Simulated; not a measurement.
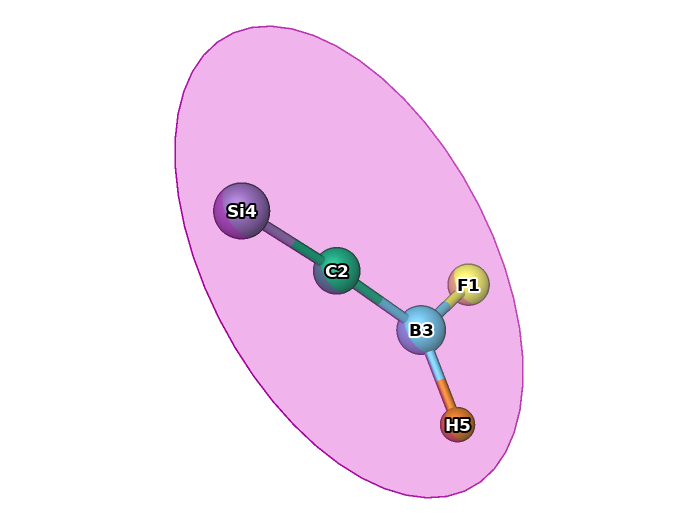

A disc through the centre of mass is drawn in. Depth is shown by fading: the farther an atom, the more it takes the colour of the background. Charge −1, singlet. The computed structure is the end point of a PBE0-D4/def2-TZVPD optimisation. No frequency run is at hand to confirm it as a minimum.

**Is the plane of the disc a mirror plane of the structure?**

Yes. The reflection leaves F1, C2, B3, Si4, H5 in place. The point group is Cs.

The PBE0-D4/def2-TZVPD run behind this (5 atoms in its input) took 24 s on 2 threads of Intel Xeon Platinum 8259CL. The host was shared, so the time is rough. The program was a development build.
